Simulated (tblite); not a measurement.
# CH5BBrN (SMILES NBCBr), step by step

We compute a geometry optimisation (GFN1-xTB), then vibrational wavenumbers, then orbital energies, then the polarisability of CH5BBrN. 

The results are computed with tblite 0.8.0.

5 further runs of the same task are left out: 5 set aside as unsound or not needed.

## (1) The system as given

The species is CH5BBrN (9 atoms), meant as a singlet with charge 0. SMILES: `NBCBr`. Geometry: a rough force-field guess. This is one conformer, not always the lowest. The run starts from this shape.

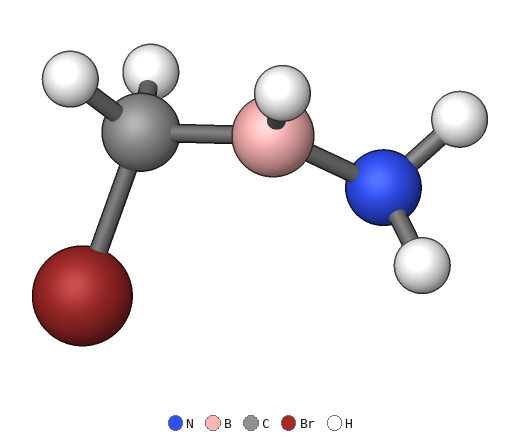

The structure, seen from a chosen angle (nitrogen blue, boron pink, carbon grey, bromine red, hydrogen white).

## (2) A structure relaxation at GFN1-xTB (GBSA thf, solution state reference) (run 1)

Input file molecule.xyz:

```xyz
9

N     -0.686600     1.244500    -0.253600
B      0.417800     0.311200    -0.111000
C      0.129300    -1.146500     0.436900
Br    -0.933500    -2.103200    -0.753700
H     -0.745000     1.583100    -1.283300
H     -0.501800     2.147800     0.304600
H      1.547300     0.655500    -0.379500
H     -0.269800    -1.065500     1.446800
H      1.130700    -1.673000     0.575700
```

Input file job.py:

```python
import json
import numpy as np
from ase.io import read
from tblite.ase import TBLite
from ase.units import Hartree
from ase.units import Debye
from ase.optimize import BFGS

mol = read("molecule.xyz")
start = mol.get_positions()

mol.calc = TBLite(
    method="GFN1-xTB",
    charge=0,
    accuracy=0.1,
    solvation=("gbsa", "thf", "reference"),
    verbosity=0,
)
opt = BFGS(mol, trajectory="opt.traj", logfile="-")
done = opt.run(fmax=0.005, steps=500)
print("converged:", done, "after", opt.nsteps, "steps")
print(f"Energy: {mol.get_potential_energy() / Hartree:.6f} Eh")
print(f"Dipole: {np.linalg.norm(mol.get_dipole_moment()) / Debye:.4f} D")
print("Charges:", np.round(mol.get_charges(), 4))
print("Final positions (angstrom):")
for a in mol:
    print(f"{a.symbol:<2} {a.x:12.6f} {a.y:12.6f} {a.z:12.6f}")
print(f"largest displacement {np.linalg.norm(mol.positions - start, axis=1).max():.4f} angstrom")
json.dump(dict(energy=mol.get_potential_energy(), forces=mol.get_forces().tolist(), dipole=mol.get_dipole_moment().tolist(), charges=mol.get_charges().tolist(),
               symbols=mol.get_chemical_symbols(), start=start.tolist(), final=mol.positions.tolist(), success=bool(done)), open("results.json", "w"))
```

Launch:

```console
python job.py
```

The program printed:

```text
Step     Time          Energy          fmax
BFGS:    0 hh:mm:ss     -361.371030        3.895823
BFGS:    1 hh:mm:ss     -361.729589        0.835949
BFGS:    2 hh:mm:ss     -361.754276        0.376587
BFGS:    3 hh:mm:ss     -361.762638        0.211629
BFGS:    4 hh:mm:ss     -361.766295        0.222242
BFGS:    5 hh:mm:ss     -361.770576        0.183991
BFGS:    6 hh:mm:ss     -361.772897        0.147219
BFGS:    7 hh:mm:ss     -361.774185        0.088357
BFGS:    8 hh:mm:ss     -361.775097        0.102458
BFGS:    9 hh:mm:ss     -361.776478        0.111013
BFGS:   10 hh:mm:ss     -361.778355        0.167566
BFGS:   11 hh:mm:ss     -361.780465        0.184084
BFGS:   12 hh:mm:ss     -361.782685        0.167341
BFGS:   13 hh:mm:ss     -361.785912        0.196736
BFGS:   14 hh:mm:ss     -361.793027        0.339157
BFGS:   15 hh:mm:ss     -361.806860        0.700475
BFGS:   16 hh:mm:ss     -361.828111        0.766311
BFGS:   17 hh:mm:ss     -361.879059        0.983472
BFGS:   18 hh:mm:ss     -361.821199        2.493255
BFGS:   19 hh:mm:ss     -361.946439        0.631103
BFGS:   20 hh:mm:ss     -361.980919        0.724873
BFGS:   21 hh:mm:ss     -362.051997        1.134953
BFGS:   22 hh:mm:ss     -362.123589        1.072210
BFGS:   23 hh:mm:ss     -362.186706        1.271842
BFGS:   24 hh:mm:ss     -362.268906        0.937299
BFGS:   25 hh:mm:ss     -362.350577        1.069787
BFGS:   26 hh:mm:ss     -362.478036        1.010696
BFGS:   27 hh:mm:ss     -362.600679        0.720159
BFGS:   28 hh:mm:ss     -362.631039        0.389748
BFGS:   29 hh:mm:ss     -362.638203        1.101242
BFGS:   30 hh:mm:ss     -362.661043        0.464520
BFGS:   31 hh:mm:ss     -362.678579        0.506157
BFGS:   32 hh:mm:ss     -362.728711        0.647035
BFGS:   33 hh:mm:ss     -362.757483        0.445384
BFGS:   34 hh:mm:ss     -362.772664        0.333211
BFGS:   35 hh:mm:ss     -362.779151        0.321648
BFGS:   36 hh:mm:ss     -362.784722        0.282598
BFGS:   37 hh:mm:ss     -362.791776        0.256892
BFGS:   38 hh:mm:ss     -362.796526        0.147317
BFGS:   39 hh:mm:ss     -362.798973        0.143628
BFGS:   40 hh:mm:ss     -362.800099        0.097537
BFGS:   41 hh:mm:ss     -362.801052        0.077962
BFGS:   42 hh:mm:ss     -362.801656        0.058913
BFGS:   43 hh:mm:ss     -362.802083        0.069738
BFGS:   44 hh:mm:ss     -362.802428        0.072698
BFGS:   45 hh:mm:ss     -362.802911        0.067783
BFGS:   46 hh:mm:ss     -362.803562        0.065638
BFGS:   47 hh:mm:ss     -362.804222        0.074996
BFGS:   48 hh:mm:ss     -362.804648        0.067394
BFGS:   49 hh:mm:ss     -362.804868        0.049539
BFGS:   50 hh:mm:ss     -362.804988        0.029248
BFGS:   51 hh:mm:ss     -362.805065        0.017057
BFGS:   52 hh:mm:ss     -362.805103        0.014897
BFGS:   53 hh:mm:ss     -362.805121        0.011982
BFGS:   54 hh:mm:ss     -362.805134        0.011091
BFGS:   55 hh:mm:ss     -362.805145        0.010526
BFGS:   56 hh:mm:ss     -362.805150        0.008591
BFGS:   57 hh:mm:ss     -362.805152        0.006049
BFGS:   58 hh:mm:ss     -362.805154        0.004089
converged: True after 58 steps
Energy: -13.332844 Eh
Dipole: 3.2638 D
Charges: [-0.4806  0.2342 -0.0691 -0.1004  0.2337  0.2307 -0.108   0.0287  0.0308]
Final positions (angstrom):
N     -0.382300     1.371869    -0.259633
B      0.462259     0.271431    -0.351511
C      0.193436    -1.000140     0.534982
Br    -0.767378    -2.285082    -0.623580
H     -0.274316     2.195171    -0.817170
H     -1.151365     1.429451     0.378663
H      1.353603     0.293405    -1.140207
H     -0.444676    -0.819076     1.397057
H      1.099137    -1.503129     0.864298
largest displacement 0.9713 angstrom
```

Run time: 1.4 s. Hardware: 1 thread of Arm Neoverse N1, shared host.

The path in brief:

```tsv
step	energy from the first frame kept (eV)	largest force (eV/Å)
0	0.0000	3.8958
3	-0.3916	0.2116
6	-0.4019	0.1472
9	-0.4054	0.1110
12	-0.4117	0.1673
15	-0.4358	0.7005
18	-0.4502	2.4933
21	-0.6810	1.1349
24	-0.8979	0.9373
27	-1.2296	0.7202
30	-1.2900	0.4645
33	-1.3865	0.4454
36	-1.4137	0.2826
39	-1.4279	0.1436
42	-1.4306	0.0589
45	-1.4319	0.0678
48	-1.4336	0.0674
51	-1.4340	0.0171
54	-1.4341	0.0111
57	-1.4341	0.0061
58	-1.4341	0.0041
```

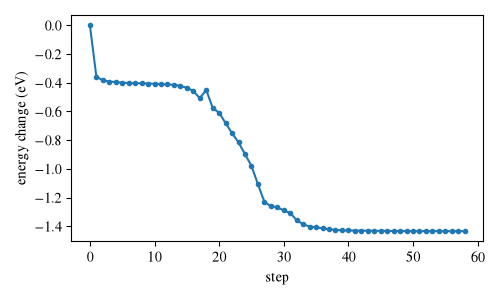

Energy along the run.

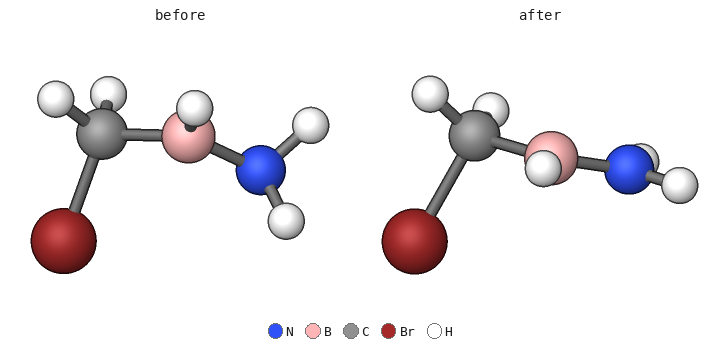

Before and after, at one scale.

After the run. Bond lengths: N1–B2 1.390 Å, B2–C3 1.573 Å, C3–Br4 1.979 Å, N1–H5 1.000 Å, N1–H6 1.001 Å, B2–H7 1.190 Å, C3–H8 1.088 Å, C3–H9 1.087 Å. Some angles: N1–B2–C3 119.9°, B2–C3–Br4 106.1°, N1–B2–H7 119.0°, C3–B2–H7 121.1°, B2–N1–H5 123.3°, B2–N1–H6 123.7°, B2–C3–H8 114.3°, B2–C3–H9 113.7°, Br4–C3–H8 106.7°, Br4–C3–H9 106.3°.

## (3) The harmonic vibrations at GFN1-xTB (GBSA thf, solution state reference) (run 2)

Input file input.xyz:

```xyz
9

N     -0.382300     1.371869    -0.259633
B      0.462259     0.271431    -0.351511
C      0.193436    -1.000140     0.534982
Br    -0.767378    -2.285082    -0.623580
H     -0.274316     2.195171    -0.817170
H     -1.151365     1.429451     0.378663
H      1.353603     0.293405    -1.140207
H     -0.444676    -0.819076     1.397057
H      1.099137    -1.503129     0.864298
```

Input file xtb_job.py:

```python
import json
import numpy as np
from ase.io import read
from tblite.ase import TBLite
from ase.units import Hartree
from ase.units import Debye
from ase.vibrations import Vibrations
from ase.thermochemistry import IdealGasThermo

atoms = read("input.xyz")
start = atoms.get_positions()

atoms.calc = TBLite(
    method="GFN1-xTB",
    accuracy=0.1,
    solvation=("gbsa", "thf", "reference"),
    verbosity=0,
)
print(f"E: {atoms.get_potential_energy() / Hartree:.6f} Eh")
print(f"Dipole: {np.linalg.norm(atoms.get_dipole_moment()) / Debye:.4f} D")
print("Charges:", np.round(atoms.get_charges(), 4))
vib = Vibrations(atoms, delta=0.005, nfree=2)
vib.run()
vib.summary()
nvib = 3 * len(atoms) - 6
keep = np.sort(np.argsort(np.abs(vib.get_energies()))[-nvib:])  # drop translations and rotations, keep imaginary modes
hnu = vib.get_energies()[keep]
thermo = IdealGasThermo(vib_energies=hnu, potentialenergy=atoms.get_potential_energy(), atoms=atoms, geometry="nonlinear",
                        symmetrynumber=1, spin=0.0, ignore_imag_modes=True)
G = thermo.get_gibbs_energy(temperature=298.15, pressure=100000.0)
H, S = thermo.get_enthalpy(298.15, verbose=False), thermo.get_entropy(298.15, 100000.0, verbose=False)
json.dump(dict(energy=atoms.get_potential_energy(), forces=atoms.get_forces().tolist(), dipole=atoms.get_dipole_moment().tolist(), charges=atoms.get_charges().tolist(),
               symbols=atoms.get_chemical_symbols(), start=start.tolist(), final=atoms.positions.tolist(), hnu=[[e.real, e.imag] for e in hnu], G=G, H=H, S=S, zpe=thermo.get_ZPE_correction()), open("results.json", "w"))
```

Launch:

```console
python xtb_job.py
```

The program printed:

```text
E: -13.332844 Eh
Dipole: 3.2638 D
Charges: [-0.4806  0.2342 -0.0691 -0.1004  0.2337  0.2307 -0.108   0.0287  0.0308]
---------------------
  #    meV     cm^-1
---------------------
  0    2.1i     17.1i
  1    0.0i      0.0i
  2    0.0i      0.0i
  3    0.0       0.0
  4    1.0       8.0
  5    2.0      15.8
  6    6.9      55.9
  7   21.4     172.3
  8   41.5     334.7
  9   65.8     530.8
 10   72.3     583.2
 11   83.7     674.7
 12   95.3     768.7
 13  102.6     827.5
 14  105.2     848.2
 15  121.0     975.9
 16  133.5    1076.7
 17  139.0    1121.4
 18  143.7    1158.8
 19  166.6    1344.0
 20  177.9    1434.9
 21  190.8    1538.9
 22  312.5    2520.3
 23  378.5    3052.7
 24  382.3    3083.3
 25  441.3    3559.7
 26  451.0    3637.5
---------------------
Zero-point energy: 1.818 eV
Enthalpy components at T = 298.15 K:
===============================
Enthalpy components at T = 298.15 K:
===============================
E_pot               -362.805 eV
E_ZPE                  1.816 eV
Cv_trans (0->T)        0.039 eV
Cv_rot (0->T)          0.039 eV
Cv_vib (0->T)          0.072 eV
-------------------------------
U                   -360.839 eV
===============================
(C_v -> C_p)           0.026 eV
-------------------------------
H                   -360.814 eV
===============================

Entropy components at T = 298.15 K and P = 100000.0 Pa:
=================================================
{"":15s}{"S":13s}     {"T*S:13s}
S_trans (1 bar)    0.0017489 eV/K        0.521 eV
S_rot              0.0011347 eV/K        0.338 eV
S_elec             0.0000000 eV/K        0.000 eV
S_vib              0.0004581 eV/K        0.137 eV
S (1 bar -> P)    -0.0000000 eV/K       -0.000 eV
-------------------------------------------------
S                  0.0033418 eV/K        0.996 eV
=================================================

Free energy components at T = 298.15 K and P = 100000.0 Pa:
=======================
    H       -360.814 eV
 -T*S         -0.996 eV
-----------------------
    G       -361.810 eV
=======================
```

Wall time 1.8 s (1 thread of Arm Neoverse N1, shared host).

## (4) Orbital energies at GFN1-xTB (GBSA thf, solution state reference) (run 3)

Input file molecule.xyz:

```xyz
9

N     -0.382300     1.371869    -0.259633
B      0.462259     0.271431    -0.351511
C      0.193436    -1.000140     0.534982
Br    -0.767378    -2.285082    -0.623580
H     -0.274316     2.195171    -0.817170
H     -1.151365     1.429451     0.378663
H      1.353603     0.293405    -1.140207
H     -0.444676    -0.819076     1.397057
H      1.099137    -1.503129     0.864298
```

Input file job.py:

```python
# GFN1-xTB vertical ionisation and attachment
import json
import numpy as np
from tblite.interface import Calculator
from tblite.interface import symbols_to_numbers

symbols = list(map(str, np.loadtxt("molecule.xyz", skiprows=2, usecols=0, dtype=str, ndmin=1)))
numbers = np.array(symbols_to_numbers(symbols))
positions = np.loadtxt("molecule.xyz", skiprows=2, usecols=(1, 2, 3), ndmin=2) / 0.52917721

def run(charge, uhf):
    tb = Calculator("GFN1-xTB", numbers, positions, charge=charge, uhf=uhf)
    tb.set("verbosity", 0)
    tb.add("gbsa-solvation", "thf", "reference")
    return tb.singlepoint()

states = [[0, 0], [1, 1], [-1, 1]]  # charge, unpaired electrons
runs = [run(q, n) for q, n in states]
e = np.array([x.get('energy') for x in runs])
for (q, n), x in zip(states, e):
    print(f"charge {q:+d}, {n} unpaired: E = {x:.8f} Eh, relative {(x - e[0]) * 27.211386:.4f} eV")
ip, ea = (e[1] - e[0]) * 27.211386, (e[0] - e[2]) * 27.211386
print(f"vertical IP {ip:.4f} eV, vertical EA {ea:.4f} eV (differences of total energies, no empirical shift)")
print(f"chemical potential {-(ip + ea) / 2:.4f} eV, hardness {ip - ea:.4f} eV")
q0, qp, qm = (x.get("charges") for x in runs)
print("condensed Fukui functions   f-      f+")
for i, s in enumerate(symbols):
    print(f"{s:<2}{i + 1:<3} {qp[i] - q0[i]:24.4f} {q0[i] - qm[i]:7.4f}")
out = {k: np.asarray(runs[0].get(k)).tolist() for k in ("energy", "gradient", "charges", "dipole", "orbital-energies", "orbital-occupations")}
out.update(symbols=symbols, positions=(positions * 0.529177210903).tolist(), state_energies=e.tolist(), state_charges=[x.get("charges").tolist() for x in runs])
json.dump(out, open("results.json", "w"))
```

Launch:

```console
python job.py
```

The program printed:

```text
charge +0, 0 unpaired: E = -13.33284358 Eh, relative 0.0000 eV
charge +1, 1 unpaired: E = -12.85694304 Eh, relative 12.9499 eV
charge -1, 1 unpaired: E = -13.52248573 Eh, relative -5.1604 eV
vertical IP 12.9499 eV, vertical EA 5.1604 eV (differences of total energies, no empirical shift)
chemical potential -9.0552 eV, hardness 7.7895 eV
condensed Fukui functions   f-      f+
N 1                     0.1021  0.0643
B 2                     0.1137  0.2596
C 3                     0.1043  0.0866
Br4                     0.2061  0.2108
H 5                     0.0636  0.0571
H 6                     0.0585  0.0513
H 7                     0.1665  0.0750
H 8                     0.1012  0.0926
H 9                     0.0841  0.1027
```

It took 0.22 s on 1 thread of Arm Neoverse N1, shared host.

## (5) The polarisability at GFN1-xTB (GBSA thf, solution state reference) (run 4)

input.xyz is that of step 3.

Input file run.py:

```python
import json
import numpy as np
from tblite.interface import Calculator
from tblite.library import ffi
from tblite.interface import symbols_to_numbers

symbols = list(map(str, np.loadtxt("input.xyz", skiprows=2, usecols=0, dtype=str, ndmin=1)))
numbers = np.array(symbols_to_numbers(symbols))
positions = np.loadtxt("input.xyz", skiprows=2, usecols=(1, 2, 3), ndmin=2) / 0.5291772

def dipole(field):
    tb = Calculator("GFN1-xTB", numbers, positions, charge=0, uhf=0)
    tb.set("verbosity", 0)
    tb.set("accuracy", 0.01)
    tb.add("gbsa-solvation", "thf", "reference")
    tb.add("electric-field", ffi.new("double[3]", list(field)))
    return tb.singlepoint()

F = 0.002  # field step, atomic units
result = dipole([0.0, 0.0, 0.0])
alpha = np.array([(dipole(F * v).get('dipole') - dipole(-F * v).get('dipole')) / (2 * F) for v in np.eye(3)])
print(f"E = {result.get('energy'):.8f} Eh")
print("polarizability tensor (bohr^3)")
for row in alpha:
    print("".join(f"{v:12.4f}" for v in row))
w = np.linalg.eigvalsh((alpha + alpha.T) / 2)
print("principal values", np.round(w, 3), " isotropic %.3f" % w.mean())
out = {k: np.asarray(result.get(k)).tolist() for k in ("energy", "gradient", "charges", "dipole", "orbital-energies", "orbital-occupations")}
out.update(symbols=symbols, positions=(positions * 0.529177210903).tolist(), alpha=alpha.tolist())
json.dump(out, open("results.json", "w"))
```

Launch:

```console
python run.py
```

The program printed:

```text
E = -13.33284358 Eh
polarizability tensor (bohr^3)
     52.7192      1.7753      1.5298
      1.7772     66.9957      3.9336
      1.5297      3.9343     50.7533
principal values [49.456 52.835 68.178]  isotropic 56.823
```

Run time: 0.24 s. Hardware: 1 thread of Arm Neoverse N1, shared host.

## (6) What came out

| quantity | value |
| --- | --- |
| run 1, GFN1-xTB: total energy at the end | -13.33284 Eh |
| run 1, GFN1-xTB: dipole moment | 3.26 D |
| run 2, GFN1-xTB: largest force on an atom | 0.004 eV/Å |
| run 2, GFN1-xTB: lowest harmonic wavenumber | 56 cm⁻¹ |
| run 2, GFN1-xTB: highest harmonic wavenumber | 3637 cm⁻¹ |
| run 2, GFN1-xTB: zero-point energy | 175.3 kJ/mol |
| run 2, GFN1-xTB: ideal-gas entropy at 298.15 K and 100000 Pa (symmetry number 1 as used) | 77.1 cal/(mol K) |
| run 3, GFN1-xTB: HOMO energy | -11.24 eV |
| run 3, GFN1-xTB: LUMO energy | -6.81 eV |
| run 3, GFN1-xTB: HOMO–LUMO gap | 4.43 eV |
| run 4, GFN1-xTB: mean static polarisability | 56.8 bohr³ |

The optimisation (run 1, GFN1-xTB) took 58 steps and changed the energy by -1.434 eV. Mulliken charges (run 1, GFN1-xTB) run from -0.48 on N1 to +0.23 on B2. All 21 modes (run 2, GFN1-xTB) are real, so the shape is a minimum at this level. Mulliken charges (run 2, GFN1-xTB) run from -0.48 on N1 to +0.23 on B2. Mulliken charges (run 3, GFN1-xTB) run from -0.48 on N1 to +0.23 on B2. Mulliken charges (run 4, GFN1-xTB) run from -0.48 on N1 to +0.23 on B2.
